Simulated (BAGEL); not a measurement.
# B3LYP/aug-cc-pVDZ (density fitting with qzvpp-jkfit) run of C2HFN− (SMILES N#C[CH-]F)

What is the energy change on altering one bond length of C2HFN− at B3LYP/aug-cc-pVDZ (density fitting with qzvpp-jkfit)? 

The calculation is run with BAGEL 1.2.2.

2 further runs of the same task are left out: 2 set aside as unsound or not needed.

### 1 Starting point

The species is C2HFN− (5 atoms), meant as a singlet with charge -1. SMILES: `N#C[CH-]F`. Geometry: relaxed at GFN2-xTB.

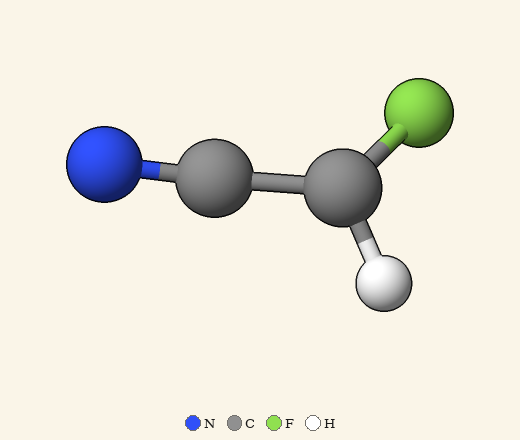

The structure, seen from a chosen angle (nitrogen blue, carbon grey, fluorine green, hydrogen white).

### 2 The energy at B3LYP/aug-cc-pVDZ (density fitting with qzvpp-jkfit)

calc.json reads:

```json
{ "bagel" : [

{
  "title" : "molecule",
  "basis" : "aug-cc-pvdz.json",
  "df_basis" : "qzvpp-jkfit",
  "angstrom" : true,
  "geometry" : [
    { "atom" : "N", "xyz" : [      -0.653610,      -1.093230,       1.547250 ] },
    { "atom" : "C", "xyz" : [      -0.266930,      -0.468610,       0.631480 ] },
    { "atom" : "C", "xyz" : [       0.333310,       0.396590,      -0.232200 ] },
    { "atom" : "F", "xyz" : [      -0.551190,       1.159840,      -1.083500 ] },
    { "atom" : "H", "xyz" : [       1.138420,       0.005420,      -0.863030 ] }
  ]
},

{ "title" : "ks", "xc_func" : "b3lyp", "charge" : -1 },

{ "title" : "print", "file" : "orbitals.molden", "orbitals" : true }

]}
```

The basis set aug-cc-pVDZ is read from a file made from the Basis Set Exchange's data (not shown).

Run with:

```sh
BAGEL_NUM_THREADS=1 BAGEL calc.json > calc.out
```

Log:

```text
* using 1 threads per process

  ===============================================================
  ===============================================================

  *** Geometry ***

  { "atom" : "N", "xyz" : [     -1.235144,     -2.065905,      2.923879 ] },
  { "atom" : "C", "xyz" : [     -0.504425,     -0.885545,      1.193324 ] },
  { "atom" : "C", "xyz" : [      0.629865,      0.749446,     -0.438794 ] },
  { "atom" : "F", "xyz" : [     -1.041598,      2.191780,     -2.047518 ] },
  { "atom" : "H", "xyz" : [      2.151302,      0.010242,     -1.630890 ] },

  Number of auxiliary basis functions:      322

  Since a DF basis is specified, we compute 2- and 3-index integrals:
    o Being stored without compression. Storage requirement is 0.026 GB

  Number of basis functions:      101
  Number of electrons      :       29

    * METHOD: MOLECULE                             0.12

  *** Kohn-Sham DFT ***

    * Removing 7368 points whose weight is below 1.00e-10
    * Grid points: 67162

  === Nuclear Repulsion ===
    90.9971738764

       - DIIS with orbital gradients will be used.

  === KS iteration (b3lyp / aug-cc-pvdz.json) ===
      0       -208.00705820          0.10567868           0.22
      1       -175.62856037          0.13452614           0.22
      2       -179.42961655          0.19159125           0.22
      3       -216.41196560          0.10840758           0.22
      4       -227.47149110          0.06935180           0.22
      5       -229.45964379          0.06398160           0.22
      6       -228.05303950          0.08301094           0.23
      7       -214.33601196          0.14556589           0.23
      8       -231.06327667          0.02692407           0.22
      9       -231.28300577          0.01596417           0.22
     10       -231.39589396          0.00435006           0.22
     11       -231.40682357          0.00171291           0.22
     12       -231.40841543          0.00027696           0.22
     13       -231.40844938          0.00013134           0.22
     14       -231.40845713          0.00002844           0.22
     15       -231.40845749          0.00000570           0.22
     16       -231.40845748          0.00000820           0.22
     17       -231.40845751          0.00000153           0.22
     18       -231.40845751          0.00000036           0.22
     19       -231.40845751          0.00000031           0.22
     20       -231.40845751          0.00000008           0.22
     21       -231.40845751          0.00000004           0.22
     22       -231.40845751          0.00000002           0.23
     23       -231.40845751          0.00000001           0.22
     24       -231.40845751          0.00000001           0.22
    * SCF iteration converged.

    * Permanent dipole moment:
           (   -0.152639,    -0.243539,     1.011372) a.u.

    * METHOD: KS                                   5.87

    * METHOD: PRINT                                0.03

  ===============================================================
```

It took 6.3 s on 1 thread of Arm Neoverse V1, shared host; peak memory 0.32 GiB.

### 3 The distorted shape

input.json reads:

```json
{ "bagel": [

{
  "title": "molecule",
  "basis": "aug-cc-pvdz.json",
  "df_basis": "qzvpp-jkfit",
  "angstrom": "true",
  "geometry": [
    { "atom": "N", "xyz": [      -0.769608,      -1.280607,       1.821968 ] },
    { "atom": "C", "xyz": [      -0.266930,      -0.468610,       0.631480 ] },
    { "atom": "C", "xyz": [       0.333310,       0.396590,      -0.232200 ] },
    { "atom": "F", "xyz": [      -0.551190,       1.159840,      -1.083500 ] },
    { "atom": "H", "xyz": [       1.138420,       0.005420,      -0.863030 ] }
  ]
},

{ "title": "ks", "xc_func": "b3lyp", "charge": -1 },

{ "title": "print", "file": "orbitals.molden", "orbitals": "true" }

]}
```

The basis set aug-cc-pVDZ is read from a file made from the Basis Set Exchange's data (not shown).

Run with:

```sh
BAGEL_NUM_THREADS=1 BAGEL input.json > input.out
```

Log:

```text
* using 1 threads per process

  ===============================================================
  ===============================================================

  *** Geometry ***

  { "atom" : "N", "xyz" : [     -1.454348,     -2.419997,      3.443021 ] },
  { "atom" : "C", "xyz" : [     -0.504425,     -0.885545,      1.193324 ] },
  { "atom" : "C", "xyz" : [      0.629865,      0.749446,     -0.438794 ] },
  { "atom" : "F", "xyz" : [     -1.041598,      2.191780,     -2.047518 ] },
  { "atom" : "H", "xyz" : [      2.151302,      0.010242,     -1.630890 ] },

  Number of auxiliary basis functions:      322

  Since a DF basis is specified, we compute 2- and 3-index integrals:
    o Being stored without compression. Storage requirement is 0.026 GB

  Number of basis functions:      101
  Number of electrons      :       29

    * METHOD: MOLECULE                             0.12

  *** Kohn-Sham DFT ***

    * Removing 6988 points whose weight is below 1.00e-10
    * Grid points: 67542

  === Nuclear Repulsion ===
    84.5941020085

       - DIIS with orbital gradients will be used.

  === KS iteration (b3lyp / aug-cc-pvdz.json) ===
      0       -205.40993131          0.10146998           0.23
      1       -154.43560121          0.14961167           0.23
      2       -179.87286394          0.18772253           0.23
      3       -214.77947818          0.10000871           0.23
      4       -227.54648126          0.07853013           0.23
      5       -215.19197468          0.13839598           0.23
      6       -229.91471354          0.04731830           0.22
      7       -228.16057483          0.07936294           0.23
      8       -230.56806737          0.03842657           0.23
      9       -227.87894525          0.07010230           0.23
     10       -231.11207829          0.01916341           0.23
     11       -231.28086173          0.00679719           0.23
     12       -231.29682639          0.00494208           0.23
     13       -231.30705119          0.00205034           0.23
     14       -231.30875078          0.00091482           0.23
     15       -231.30905499          0.00037238           0.23
     16       -231.30911342          0.00007678           0.23
     17       -231.30911650          0.00001601           0.23
     18       -231.30911650          0.00001615           0.24
     19       -231.30911666          0.00000374           0.23
     20       -231.30911667          0.00000182           0.22
     21       -231.30911667          0.00000263           0.23
     22       -231.30911667          0.00000113           0.22
     23       -231.30911667          0.00000031           0.22
     24       -231.30911667          0.00000013           0.22
     25       -231.30911667          0.00000010           0.22
     26       -231.30911667          0.00000003           0.22
     27       -231.30911667          0.00000001           0.22
    * SCF iteration converged.

    * Permanent dipole moment:
           (   -0.524619,    -0.750721,     1.442690) a.u.

    * METHOD: KS                                   6.71

    * METHOD: PRINT                                0.03

  ===============================================================
```

It took 7.2 s on 1 thread of Arm Neoverse V1, shared host; peak memory 0.33 GiB.

### 4 Summary of results

Level: B3LYP/aug-cc-pVDZ (density fitting with qzvpp-jkfit).

```
                                                              quantity          value
                                             first shape: total energy  -231.40846 Eh
                                              first shape: HOMO energy        0.44 eV
                                              first shape: LUMO energy        3.34 eV
    first shape: HOMO–LUMO gap (to an unbound level, set by the basis)        2.90 eV
                                         distorted shape: total energy  -231.30912 Eh
                                          distorted shape: HOMO energy       -0.10 eV
                                          distorted shape: LUMO energy        3.02 eV
distorted shape: HOMO–LUMO gap (to an unbound level, set by the basis)        3.12 eV
     energy change with the N1–C2 bond stretched from 1.174 to 1.526 Å       2.703 eV
```

**Reading.** With the N1–C2 bond stretched from 1.174 to 1.526 Å the energy rises by 2.70 eV (62 kcal/mol). The first shape isn't relaxed at this level, so the change isn't measured from a minimum. The HOMO (first shape) lies at positive energy, 0.44 eV; only total energies tell whether the electron is bound.
